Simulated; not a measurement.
## Molecular dynamics of Si2H8O (part 1 of 4)

The run: molecular dynamics of Si2H8O. Method and program: RKS PBE-D4/def2-SVP.

It belongs to a series of runs on one base structure; here: dynamics from the highest image of the converged band. Figures and captions count atoms from 1; the log counts them from 0 in places.

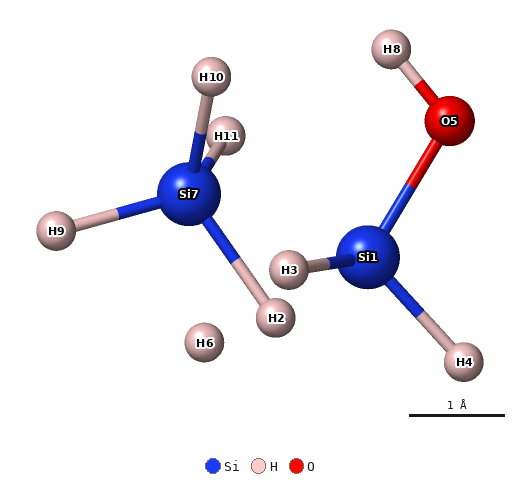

**Figure 1.** The starting structure (ball-and-stick view, seen at a tilt; atoms are numbered from 1 in the order of the input). Bond lengths as drawn: H–O 0.98 Å, H–Si 1.50 to 1.60 Å and O–Si 1.68 Å.

### Input
```yaml
crystal:
  periodic: [false, false, false]
  atoms:
    - { symbol: Si, position_ang: [-0.627705, 0.368605, 1.121415] }
    - { symbol: H, position_ang: [-0.825065, -0.911496, -0.289293] }
    - { symbol: H, position_ang: [-1.257121, 1.681857, 0.72788] }
    - { symbol: H, position_ang: [-1.526086, -0.405938, 2.043561] }
    - { symbol: O, position_ang: [0.844456, 0.523379, 1.916874] }
    - { symbol: H, position_ang: [-0.843252, -1.592486, -1.296157] }
    - { symbol: Si, position_ang: [0.357404, -0.329189, -1.202237] }
    - { symbol: H, position_ang: [1.519814, 0.887625, 1.306286] }
    - { symbol: H, position_ang: [-0.282538, 0.296464, -2.411213] }
    - { symbol: H, position_ang: [1.226248, 0.882322, -0.666523] }
    - { symbol: H, position_ang: [1.413745, -1.401243, -1.250793] }
basis:
  gaussian: { orbitals: def2-SVP }
hamiltonian:
  xc: pbe
  dispersion: d4
md:
  timestep: 0.5
  n_steps: 200
  ensemble: nve
  temperature: 100.0
  initial_velocities: maxwell_boltzmann
  seed: 2532
```

Machine: 2 threads of Intel Xeon (Sapphire Rapids), 16 GiB of memory available, shared host.

Run as:
```bash
dft run input.yaml --threads 2 --pin off --max-ram 3072MiB --backend cpu --events-out ev --progress --plain --runs-dir out
```

### The program's output
```
Engine: dft, x86_64-unknown-linux-gnu
Functional definition: PBE
  parameter kappa = 0.804
  parameter beta = 0.06672455060314922
  exchange = pbe_x(kappa = kappa, mu = beta*pi^2/3)
  correlation = pbe_c(beta = beta)
999 factors; their error is unknown
mean field evaluation 1: about -17907.1522 eV, gradient 5.2e1 eV
mean field evaluation 2: about -17873.9372 eV, gradient 1.3e2 eV
mean field evaluation 4: about -17912.0311 eV, gradient 7.5e0 eV
mean field evaluation 8: about -17912.2034 eV, gradient 2.0e-1 eV
mean field evaluation 16: about -17912.2034 eV, gradient 5.4e-5 eV
mean field -17912.20344522 eV, -658.2613352844 hartree, gradient 5.4e-5 eV, S^2 0.000000; 0 other end points of the search recorded, 0 dependent functions left out
the calculation of the forces begins
reference -17912.20348325 eV, -658.2613366817 hartree; 22, 22 occupied and 68, 68 virtual orbitals, 999 factors
md step     0: t =     0.00 fs  T =   100.0 K  F+E_penalty+E_count = -17912.41198206 eV  E_kin = 0.116334 eV  conserved = -17912.29564807 eV  (25 SCF iters)
these checks for a lower state are left out or cut short: starts, cluster_reference, orbital_swaps, neighbouring_geometries, increment
999 factors; their error is unknown
mean field -17912.20189383 eV, -658.2612782716 hartree, gradient 1.2e-5 eV, S^2 0.000000; 0 other end points of the search recorded, 0 dependent functions left out
the calculation of the forces begins
reference -17912.20193186 eV, -658.2612796692 hartree; 22, 22 occupied and 68, 68 virtual orbitals, 999 factors
md step     1: t =     0.50 fs  T =    98.8 K  F+E_penalty+E_count = -17912.41054753 eV  E_kin = 0.114923 eV  conserved = -17912.29562406 eV  (30 SCF iters)
[... from here on the SCF iterations and repeated set-up lines of each step are left out, up to the last step ...]
md step     2: t =     1.00 fs  T =    95.4 K  F+E_penalty+E_count = -17912.40659402 eV  E_kin = 0.111019 eV  conserved = -17912.29557484 eV  (29 SCF iters)
md step     3: t =     1.50 fs  T =    90.6 K  F+E_penalty+E_count = -17912.40086884 eV  E_kin = 0.105360 eV  conserved = -17912.29550931 eV  (30 SCF iters)
md step     4: t =     2.00 fs  T =    85.1 K  F+E_penalty+E_count = -17912.39438511 eV  E_kin = 0.098949 eV  conserved = -17912.29543657 eV  (30 SCF iters)
md step     5: t =     2.50 fs  T =    79.9 K  F+E_penalty+E_count = -17912.38827619 eV  E_kin = 0.092911 eV  conserved = -17912.29536530 eV  (30 SCF iters)
md step     6: t =     3.00 fs  T =    76.0 K  F+E_penalty+E_count = -17912.38366321 eV  E_kin = 0.088362 eV  conserved = -17912.29530125 eV  (30 SCF iters)
md step     7: t =     3.50 fs  T =    74.2 K  F+E_penalty+E_count = -17912.38156064 eV  E_kin = 0.086313 eV  conserved = -17912.29524730 eV  (29 SCF iters)
md step     8: t =     4.00 fs  T =    75.3 K  F+E_penalty+E_count = -17912.38282726 eV  E_kin = 0.087624 eV  conserved = -17912.29520360 eV  (30 SCF iters)
md step     9: t =     4.50 fs  T =    79.9 K  F+E_penalty+E_count = -17912.38816303 eV  E_kin = 0.092995 eV  conserved = -17912.29516788 eV  (29 SCF iters)
md step    10: t =     5.00 fs  T =    88.5 K  F+E_penalty+E_count = -17912.39814408 eV  E_kin = 0.103007 eV  conserved = -17912.29513697 eV  (30 SCF iters)
md step    11: t =     5.50 fs  T =   101.6 K  F+E_penalty+E_count = -17912.41327925 eV  E_kin = 0.118172 eV  conserved = -17912.29510715 eV  (30 SCF iters)
md step    12: t =     6.00 fs  T =   119.5 K  F+E_penalty+E_count = -17912.43407353 eV  E_kin = 0.138997 eV  conserved = -17912.29507635 eV  (30 SCF iters)
md step    13: t =     6.50 fs  T =   142.7 K  F+E_penalty+E_count = -17912.46107627 eV  E_kin = 0.166031 eV  conserved = -17912.29504514 eV  (30 SCF iters)
md step    14: t =     7.00 fs  T =   171.8 K  F+E_penalty+E_count = -17912.49489427 eV  E_kin = 0.199876 eV  conserved = -17912.29501860 eV  (30 SCF iters)
md step    15: t =     7.50 fs  T =   207.3 K  F+E_penalty+E_count = -17912.53614356 eV  E_kin = 0.241135 eV  conserved = -17912.29500845 eV  (29 SCF iters)
md step    16: t =     8.00 fs  T =   249.5 K  F+E_penalty+E_count = -17912.58530488 eV  E_kin = 0.290304 eV  conserved = -17912.29500133 eV  (28 SCF iters, 3 dispersion substeps)
md step    17: t =     8.50 fs  T =   298.7 K  F+E_penalty+E_count = -17912.64256361 eV  E_kin = 0.347523 eV  conserved = -17912.29504056 eV  (28 SCF iters, 3 dispersion substeps)
md step    18: t =     9.00 fs  T =   354.8 K  F+E_penalty+E_count = -17912.70784529 eV  E_kin = 0.412703 eV  conserved = -17912.29514265 eV  (29 SCF iters, 3 dispersion substeps)
md step    19: t =     9.50 fs  T =   417.7 K  F+E_penalty+E_count = -17912.78126977 eV  E_kin = 0.485916 eV  conserved = -17912.29535426 eV  (28 SCF iters, 3 dispersion substeps)
md step    20: t =    10.00 fs  T =   486.5 K  F+E_penalty+E_count = -17912.86169494 eV  E_kin = 0.565979 eV  conserved = -17912.29571592 eV  (27 SCF iters, 3 dispersion substeps)
md step    21: t =    10.50 fs  T =   558.0 K  F+E_penalty+E_count = -17912.94522256 eV  E_kin = 0.649125 eV  conserved = -17912.29609730 eV  (27 SCF iters, 3 dispersion substeps)
md step    22: t =    11.00 fs  T =   629.2 K  F+E_penalty+E_count = -17913.02814737 eV  E_kin = 0.731924 eV  conserved = -17912.29622357 eV  (27 SCF iters, 3 dispersion substeps)
md step    23: t =    11.50 fs  T =   700.9 K  F+E_penalty+E_count = -17913.11123417 eV  E_kin = 0.815408 eV  conserved = -17912.29582604 eV  (27 SCF iters, 3 dispersion substeps)
md step    24: t =    12.00 fs  T =   780.3 K  F+E_penalty+E_count = -17913.20274973 eV  E_kin = 0.907707 eV  conserved = -17912.29504323 eV  (27 SCF iters, 3 dispersion substeps)
md step    25: t =    12.50 fs  T =   877.5 K  F+E_penalty+E_count = -17913.31541511 eV  E_kin = 1.020785 eV  conserved = -17912.29463012 eV  (27 SCF iters, 3 dispersion substeps)
md step    26: t =    13.00 fs  T =   997.2 K  F+E_penalty+E_count = -17913.45529376 eV  E_kin = 1.160031 eV  conserved = -17912.29526287 eV  (28 SCF iters, 3 dispersion substeps)
md step    27: t =    13.50 fs  T =  1131.2 K  F+E_penalty+E_count = -17913.61258349 eV  E_kin = 1.315964 eV  conserved = -17912.29661966 eV  (27 SCF iters, 3 dispersion substeps)
md step    28: t =    14.00 fs  T =  1262.4 K  F+E_penalty+E_count = -17913.76637744 eV  E_kin = 1.468648 eV  conserved = -17912.29772946 eV  (27 SCF iters, 3 dispersion substeps)
md step    29: t =    14.50 fs  T =  1376.0 K  F+E_penalty+E_count = -17913.89875983 eV  E_kin = 1.600733 eV  conserved = -17912.29802667 eV  (27 SCF iters, 3 dispersion substeps)
md step    30: t =    15.00 fs  T =  1466.6 K  F+E_penalty+E_count = -17914.00383094 eV  E_kin = 1.706199 eV  conserved = -17912.29763184 eV  (27 SCF iters, 3 dispersion substeps)
md step    31: t =    15.50 fs  T =  1538.5 K  F+E_penalty+E_count = -17914.08678031 eV  E_kin = 1.789821 eV  conserved = -17912.29695963 eV  (27 SCF iters, 3 dispersion substeps)
md step    32: t =    16.00 fs  T =  1599.9 K  F+E_penalty+E_count = -17914.15757915 eV  E_kin = 1.861218 eV  conserved = -17912.29636090 eV  (27 SCF iters, 3 dispersion substeps)
md step    33: t =    16.50 fs  T =  1657.9 K  F+E_penalty+E_count = -17914.22465439 eV  E_kin = 1.928676 eV  conserved = -17912.29597813 eV  (27 SCF iters, 3 dispersion substeps)
md step    34: t =    17.00 fs  T =  1716.2 K  F+E_penalty+E_count = -17914.29236727 eV  E_kin = 1.996567 eV  conserved = -17912.29580058 eV  (28 SCF iters, 3 dispersion substeps)
md step    35: t =    17.50 fs  T =  1776.4 K  F+E_penalty+E_count = -17914.36237801 eV  E_kin = 2.066541 eV  conserved = -17912.29583703 eV  (26 SCF iters, 3 dispersion substeps)
md step    36: t =    18.00 fs  T =  1838.1 K  F+E_penalty+E_count = -17914.43450121 eV  E_kin = 2.138359 eV  conserved = -17912.29614199 eV  (26 SCF iters, 3 dispersion substeps)
md step    37: t =    18.50 fs  T =  1898.4 K  F+E_penalty+E_count = -17914.50525129 eV  E_kin = 2.208434 eV  conserved = -17912.29681762 eV  (26 SCF iters, 3 dispersion substeps)
md step    38: t =    19.00 fs  T =  1948.8 K  F+E_penalty+E_count = -17914.56473195 eV  E_kin = 2.267069 eV  conserved = -17912.29766255 eV  (26 SCF iters, 3 dispersion substeps)
md step    39: t =    19.50 fs  T =  1979.1 K  F+E_penalty+E_count = -17914.60035797 eV  E_kin = 2.302318 eV  conserved = -17912.29804014 eV  (26 SCF iters, 3 dispersion substeps)
md step    40: t =    20.00 fs  T =  1986.1 K  F+E_penalty+E_count = -17914.60785095 eV  E_kin = 2.310565 eV  conserved = -17912.29728622 eV  (26 SCF iters, 3 dispersion substeps)
md step    41: t =    20.50 fs  T =  1981.2 K  F+E_penalty+E_count = -17914.60035667 eV  E_kin = 2.304785 eV  conserved = -17912.29557202 eV  (27 SCF iters, 3 dispersion substeps)
md step    42: t =    21.00 fs  T =  1985.4 K  F+E_penalty+E_count = -17914.60414179 eV  E_kin = 2.309738 eV  conserved = -17912.29440375 eV  (27 SCF iters, 3 dispersion substeps)
md step    43: t =    21.50 fs  T =  2012.5 K  F+E_penalty+E_count = -17914.63631736 eV  E_kin = 2.341233 eV  conserved = -17912.29508445 eV  (27 SCF iters, 3 dispersion substeps)
md step    44: t =    22.00 fs  T =  2054.4 K  F+E_penalty+E_count = -17914.68680909 eV  E_kin = 2.389972 eV  conserved = -17912.29683700 eV  (27 SCF iters, 3 dispersion substeps)
md step    45: t =    22.50 fs  T =  2089.8 K  F+E_penalty+E_count = -17914.72908009 eV  E_kin = 2.431132 eV  conserved = -17912.29794774 eV  (27 SCF iters, 3 dispersion substeps)
md step    46: t =    23.00 fs  T =  2103.4 K  F+E_penalty+E_count = -17914.74480894 eV  E_kin = 2.446998 eV  conserved = -17912.29781077 eV  (27 SCF iters, 3 dispersion substeps)
md step    47: t =    23.50 fs  T =  2095.2 K  F+E_penalty+E_count = -17914.73433205 eV  E_kin = 2.437405 eV  conserved = -17912.29692677 eV  (27 SCF iters, 3 dispersion substeps)
md step    48: t =    24.00 fs  T =  2075.4 K  F+E_penalty+E_count = -17914.71040880 eV  E_kin = 2.414423 eV  conserved = -17912.29598579 eV  (27 SCF iters, 3 dispersion substeps)
md step    49: t =    24.50 fs  T =  2056.0 K  F+E_penalty+E_count = -17914.68718885 eV  E_kin = 2.391835 eV  conserved = -17912.29535343 eV  (28 SCF iters, 3 dispersion substeps)
md step    50: t =    25.00 fs  T =  2044.7 K  F+E_penalty+E_count = -17914.67373382 eV  E_kin = 2.378671 eV  conserved = -17912.29506291 eV  (27 SCF iters, 3 dispersion substeps)
md step    51: t =    25.50 fs  T =  2045.0 K  F+E_penalty+E_count = -17914.67413163 eV  E_kin = 2.379016 eV  conserved = -17912.29511543 eV  (27 SCF iters, 3 dispersion substeps)
md step    52: t =    26.00 fs  T =  2056.5 K  F+E_penalty+E_count = -17914.68793295 eV  E_kin = 2.392403 eV  conserved = -17912.29553030 eV  (27 SCF iters, 3 dispersion substeps)
md step    53: t =    26.50 fs  T =  2074.3 K  F+E_penalty+E_count = -17914.70942421 eV  E_kin = 2.413105 eV  conserved = -17912.29631902 eV  (28 SCF iters, 3 dispersion substeps)
md step    54: t =    27.00 fs  T =  2088.4 K  F+E_penalty+E_count = -17914.72673878 eV  E_kin = 2.429501 eV  conserved = -17912.29723788 eV  (28 SCF iters, 3 dispersion substeps)
md step    55: t =    27.50 fs  T =  2087.6 K  F+E_penalty+E_count = -17914.72622075 eV  E_kin = 2.428554 eV  conserved = -17912.29766665 eV  (27 SCF iters, 3 dispersion substeps)
md step    56: t =    28.00 fs  T =  2068.1 K  F+E_penalty+E_count = -17914.70283745 eV  E_kin = 2.405895 eV  conserved = -17912.29694269 eV  (27 SCF iters, 3 dispersion substeps)
md step    57: t =    28.50 fs  T =  2040.7 K  F+E_penalty+E_count = -17914.66931076 eV  E_kin = 2.374085 eV  conserved = -17912.29522611 eV  (27 SCF iters, 3 dispersion substeps)
md step    58: t =    29.00 fs  T =  2026.9 K  F+E_penalty+E_count = -17914.65198265 eV  E_kin = 2.357938 eV  conserved = -17912.29404447 eV  (28 SCF iters, 3 dispersion substeps)
md step    59: t =    29.50 fs  T =  2040.2 K  F+E_penalty+E_count = -17914.66817212 eV  E_kin = 2.373416 eV  conserved = -17912.29475625 eV  (27 SCF iters, 3 dispersion substeps)
md step    60: t =    30.00 fs  T =  2072.3 K  F+E_penalty+E_count = -17914.70734788 eV  E_kin = 2.410754 eV  conserved = -17912.29659350 eV  (27 SCF iters, 3 dispersion substeps)
md step    61: t =    30.50 fs  T =  2100.8 K  F+E_penalty+E_count = -17914.74169941 eV  E_kin = 2.443910 eV  conserved = -17912.29778957 eV  (27 SCF iters, 3 dispersion substeps)
md step    62: t =    31.00 fs  T =  2109.3 K  F+E_penalty+E_count = -17914.75153513 eV  E_kin = 2.453838 eV  conserved = -17912.29769678 eV  (27 SCF iters, 3 dispersion substeps)
md step    63: t =    31.50 fs  T =  2097.0 K  F+E_penalty+E_count = -17914.73631475 eV  E_kin = 2.439501 eV  conserved = -17912.29681351 eV  (27 SCF iters, 3 dispersion substeps)
md step    64: t =    32.00 fs  T =  2073.9 K  F+E_penalty+E_count = -17914.70850993 eV  E_kin = 2.412676 eV  conserved = -17912.29583398 eV  (28 SCF iters, 3 dispersion substeps)
md step    65: t =    32.50 fs  T =  2052.4 K  F+E_penalty+E_count = -17914.68283250 eV  E_kin = 2.387680 eV  conserved = -17912.29515221 eV  (28 SCF iters, 3 dispersion substeps)
md step    66: t =    33.00 fs  T =  2041.2 K  F+E_penalty+E_count = -17914.66949326 eV  E_kin = 2.374625 eV  conserved = -17912.29486791 eV  (27 SCF iters, 3 dispersion substeps)
md step    67: t =    33.50 fs  T =  2043.9 K  F+E_penalty+E_count = -17914.67275429 eV  E_kin = 2.377746 eV  conserved = -17912.29500793 eV  (28 SCF iters, 3 dispersion substeps)
md step    68: t =    34.00 fs  T =  2058.8 K  F+E_penalty+E_count = -17914.69064277 eV  E_kin = 2.395064 eV  conserved = -17912.29557875 eV  (28 SCF iters, 3 dispersion substeps)
md step    69: t =    34.50 fs  T =  2078.6 K  F+E_penalty+E_count = -17914.71460748 eV  E_kin = 2.418095 eV  conserved = -17912.29651220 eV  (28 SCF iters, 3 dispersion substeps)
md step    70: t =    35.00 fs  T =  2091.4 K  F+E_penalty+E_count = -17914.73050756 eV  E_kin = 2.433049 eV  conserved = -17912.29745816 eV  (28 SCF iters, 3 dispersion substeps)
md step    71: t =    35.50 fs  T =  2086.2 K  F+E_penalty+E_count = -17914.72471629 eV  E_kin = 2.426971 eV  conserved = -17912.29774513 eV  (28 SCF iters, 3 dispersion substeps)
md step    72: t =    36.00 fs  T =  2061.2 K  F+E_penalty+E_count = -17914.69470769 eV  E_kin = 2.397922 eV  conserved = -17912.29678545 eV  (28 SCF iters, 3 dispersion substeps)
md step    73: t =    36.50 fs  T =  2030.1 K  F+E_penalty+E_count = -17914.65671638 eV  E_kin = 2.361706 eV  conserved = -17912.29501014 eV  (27 SCF iters, 3 dispersion substeps)
md step    74: t =    37.00 fs  T =  2014.6 K  F+E_penalty+E_count = -17914.63773480 eV  E_kin = 2.343611 eV  conserved = -17912.29412342 eV  (27 SCF iters, 3 dispersion substeps)
md step    75: t =    37.50 fs  T =  2024.8 K  F+E_penalty+E_count = -17914.65075147 eV  E_kin = 2.355579 eV  conserved = -17912.29517245 eV  (28 SCF iters, 3 dispersion substeps)
md step    76: t =    38.00 fs  T =  2048.7 K  F+E_penalty+E_count = -17914.68032976 eV  E_kin = 2.383327 eV  conserved = -17912.29700325 eV  (27 SCF iters, 3 dispersion substeps)
md step    77: t =    38.50 fs  T =  2063.5 K  F+E_penalty+E_count = -17914.69854502 eV  E_kin = 2.400601 eV  conserved = -17912.29794355 eV  (25 SCF iters, 3 dispersion substeps)
md step    78: t =    39.00 fs  T =  2055.9 K  F+E_penalty+E_count = -17914.68939518 eV  E_kin = 2.391760 eV  conserved = -17912.29763520 eV  (28 SCF iters, 3 dispersion substeps)
md step    79: t =    39.50 fs  T =  2027.8 K  F+E_penalty+E_count = -17914.65574293 eV  E_kin = 2.359059 eV  conserved = -17912.29668369 eV  (27 SCF iters, 3 dispersion substeps)
md step    80: t =    40.00 fs  T =  1990.4 K  F+E_penalty+E_count = -17914.61129320 eV  E_kin = 2.315559 eV  conserved = -17912.29573403 eV  (27 SCF iters, 3 dispersion substeps)
md step    81: t =    40.50 fs  T =  1955.9 K  F+E_penalty+E_count = -17914.57047317 eV  E_kin = 2.275357 eV  conserved = -17912.29511634 eV  (28 SCF iters, 3 dispersion substeps)
md step    82: t =    41.00 fs  T =  1932.2 K  F+E_penalty+E_count = -17914.54277233 eV  E_kin = 2.247852 eV  conserved = -17912.29492059 eV  (28 SCF iters, 3 dispersion substeps)
md step    83: t =    41.50 fs  T =  1922.1 K  F+E_penalty+E_count = -17914.53123684 eV  E_kin = 2.236070 eV  conserved = -17912.29516723 eV  (27 SCF iters, 3 dispersion substeps)
md step    84: t =    42.00 fs  T =  1922.3 K  F+E_penalty+E_count = -17914.53213319 eV  E_kin = 2.236292 eV  conserved = -17912.29584105 eV  (27 SCF iters, 3 dispersion substeps)
md step    85: t =    42.50 fs  T =  1924.1 K  F+E_penalty+E_count = -17914.53513798 eV  E_kin = 2.238339 eV  conserved = -17912.29679851 eV  (27 SCF iters, 3 dispersion substeps)
md step    86: t =    43.00 fs  T =  1915.4 K  F+E_penalty+E_count = -17914.52587474 eV  E_kin = 2.228279 eV  conserved = -17912.29759556 eV  (26 SCF iters, 3 dispersion substeps)
md step    87: t =    43.50 fs  T =  1887.6 K  F+E_penalty+E_count = -17914.49341241 eV  E_kin = 2.195887 eV  conserved = -17912.29752566 eV  (27 SCF iters, 3 dispersion substeps)
md step    88: t =    44.00 fs  T =  1843.5 K  F+E_penalty+E_count = -17914.44082458 eV  E_kin = 2.144630 eV  conserved = -17912.29619494 eV  (27 SCF iters, 3 dispersion substeps)
md step    89: t =    44.50 fs  T =  1800.9 K  F+E_penalty+E_count = -17914.38957868 eV  E_kin = 2.095106 eV  conserved = -17912.29447274 eV  (27 SCF iters, 3 dispersion substeps)
md step    90: t =    45.00 fs  T =  1780.5 K  F+E_penalty+E_count = -17914.36545399 eV  E_kin = 2.071306 eV  conserved = -17912.29414848 eV  (27 SCF iters, 3 dispersion substeps)
md step    91: t =    45.50 fs  T =  1785.8 K  F+E_penalty+E_count = -17914.37316258 eV  E_kin = 2.077535 eV  conserved = -17912.29562776 eV  (27 SCF iters, 3 dispersion substeps)
md step    92: t =    46.00 fs  T =  1799.5 K  F+E_penalty+E_count = -17914.39079859 eV  E_kin = 2.093488 eV  conserved = -17912.29731090 eV  (27 SCF iters, 3 dispersion substeps)
md step    93: t =    46.50 fs  T =  1800.3 K  F+E_penalty+E_count = -17914.39213865 eV  E_kin = 2.094316 eV  conserved = -17912.29782314 eV  (27 SCF iters, 3 dispersion substeps)
md step    94: t =    47.00 fs  T =  1779.6 K  F+E_penalty+E_count = -17914.36742295 eV  E_kin = 2.070222 eV  conserved = -17912.29720099 eV  (27 SCF iters, 3 dispersion substeps)
md step    95: t =    47.50 fs  T =  1743.6 K  F+E_penalty+E_count = -17914.32449840 eV  E_kin = 2.028350 eV  conserved = -17912.29614848 eV  (27 SCF iters, 3 dispersion substeps)
md step    96: t =    48.00 fs  T =  1705.1 K  F+E_penalty+E_count = -17914.27889001 eV  E_kin = 1.983654 eV  conserved = -17912.29523636 eV  (25 SCF iters, 3 dispersion substeps)
md step    97: t =    48.50 fs  T =  1676.1 K  F+E_penalty+E_count = -17914.24458246 eV  E_kin = 1.949864 eV  conserved = -17912.29471882 eV  (27 SCF iters, 3 dispersion substeps)
md step    98: t =    49.00 fs  T =  1663.3 K  F+E_penalty+E_count = -17914.22958983 eV  E_kin = 1.934928 eV  conserved = -17912.29466172 eV  (27 SCF iters, 3 dispersion substeps)
md step    99: t =    49.50 fs  T =  1667.4 K  F+E_penalty+E_count = -17914.23481993 eV  E_kin = 1.939748 eV  conserved = -17912.29507220 eV  (27 SCF iters, 3 dispersion substeps)
```

The PBE-D4/def2-SVP dynamics run behind this (11 atoms in its input) took 4.4 min (wall time) on 2 threads of Intel Xeon Platinum 8488C (Sapphire Rapids). The machine was shared, so the time is rough. The program was a development build.
